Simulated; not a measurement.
**Single-point calculation, with input and output: Ru**

System: Ru (Pm-3m, 1 atom in the cell).
Method: DFT, LDA, all-electron LAPW.

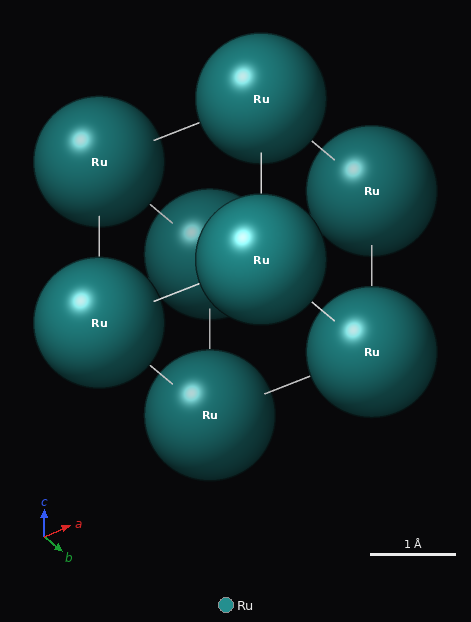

Figure 1. The structure (spheres-only view of the cell of the calculation, seen at an oblique angle). An atom can appear more than once, as a periodic image.

## Input
```yaml
crystal:
  lattice:
    - [2.3343682011, 0.0, 0.0]
    - [0.0, 2.3343682011, 0.0]
    - [0.0, 0.0, 2.3343682011]
  atoms:
    - { symbol: Ru, position: [0.0, 0.0, 0.0] }
  symmetry: { detect: false }
kpoints:
  mp_grid: { grid: [17, 17, 17] }
scf:
  occupations: { method: methfessel_paxton, width: 0.15 }
  mixing: { algorithm: anderson, beta: 0.9, ndim: 4 }
hamiltonian:
  xc: lda
  pseudopotentials: { kind: all_electron, lapw: { basis_error: 0.001 } }
output:
  forces: true
  stress: true
  eigenvalues: true
  populations: true
```

Command:
```bash
dft run input.yaml --threads 1 --pin off --max-ram 2048MiB --backend cpu --events-out ev --progress --plain --runs-dir out
```

## The program's output
```
Ru: projections on atomic orbitals take those of the free atom 1s2 2s2 2p6 3s2 3p6 3d10 4s2 4p6 4d7 5s1, of charge +0.00 (hamiltonian.pseudopotentials.projection_atoms)
LAPW: plane waves up to 9.799 Å⁻¹, error target 1.0e-3 eV per atom; small_component_spin mean_spin; Ru in spheres of 1.167 Å, 34 of its electrons in bands, Dirac shells [] (how accurate: hamiltonian.pseudopotentials.lapw.basis_error, Limitations)
Engine: dft, aarch64-unknown-linux-gnu
Pseudopotentials: kind: all_electron
Pseudopotential: Ru, LAPW, valence charge 34, lapw/all_electron/scalar/gaussian/Ru, Koelling and Harmon's equation, gaussian nucleus
Functional definition: SPW92
  exchange = slater_x
  correlation = pw_c
Error: memory limit exceeded: the `scf loop` phase needs 2.31 GiB against the run's memory maximum of 2.00 GiB; largest carriers: full-potential basis 0.96 GiB, full-potential states 0.67 GiB, wavefunctions 0.30 GiB, unmodelled-tail allowance 0.28 GiB, full-potential band sums 0.05 GiB; a smaller basis.ecutwfc or, where none is typed, a larger hamiltonian.pseudopotentials.lapw.basis_error lowers the `full-potential` rows, and so do fewer k-points and bands; a later phase of this entry needs more than this one; a spill directory would not be enough: with 2457 of 2457 wavefunction blocks spilled the largest phase would still need 2.02 GiB
with nothing else changed it takes a maximum of at least 2.32 GiB, with nothing to spare, and 2.55 GiB leaves up to a tenth: --max-ram 2.55GiB where that set the maximum, else more of the term that did, and with no share typed, where 2.55 GiB is over 0.88 of the host's memory or its container's limit, a share of 0.88 or more that holds the maximum too (--max-ram-frac F), where one does; The budget is ten elevenths of this run's memory maximum, which was set by `override`, `--max-ram`. Only more of that lifts it, as far as the next of its terms, where there is one: `probe`, the memory found free on the host or within its container's limit (plus what this process already holds); `hard-limit-fraction`, `--max-ram-frac`'s share of the host's memory or its container's limit, at most the whole. Or run on fewer --threads (every phase holds memory for each worker), or reduce the deck (k-points, bands, cutoff, basis.xc_grid; a resume cannot: its deck is fixed); --dry-run prints the memory plan (there is none under scf.eigensolver.kind: dense, nor of a phonons: deck that is refused for the q-mesh of its integrals; under relax.cell it leaves out what runs after the relaxation; the manual's page Python interface lists what else it leaves out, under The engine at run.memory_plan())
```

## Outcome

| quantity | value |
| --- | --- |
| outcome | refused by the program |
| space group (tolerance 0.01 Å) | Pm-3m (221) |
| hardware | 1 thread of Arm Neoverse V1, 24 GiB of memory available, shared host |

Settings chosen away from the usual ones: scf.mixing.algorithm = "anderson", scf.mixing.beta = 0.9, scf.mixing.ndim = 4, crystal.symmetry = {"detect": false}, scf.occupations.method = "methfessel_paxton", scf.occupations.width = 0.15. The program refused the input: “memory limit exceeded: the `scf loop` phase needs 2.31 GiB against the run's memory maximum of 2.00 GiB; largest carriers: full-potential basis 0.96 GiB, full-potential states 0.67 GiB, wavefunctions 0.30 GiB, unmodelled-tail allowance 0.28 GiB, full-potential band sums 0.05 GiB …”

Timing: the run behind this lasted 0.73 s of wall time on one thread of Arm Neoverse V1. The machine was shared, so the time is rough. The program was a development build.
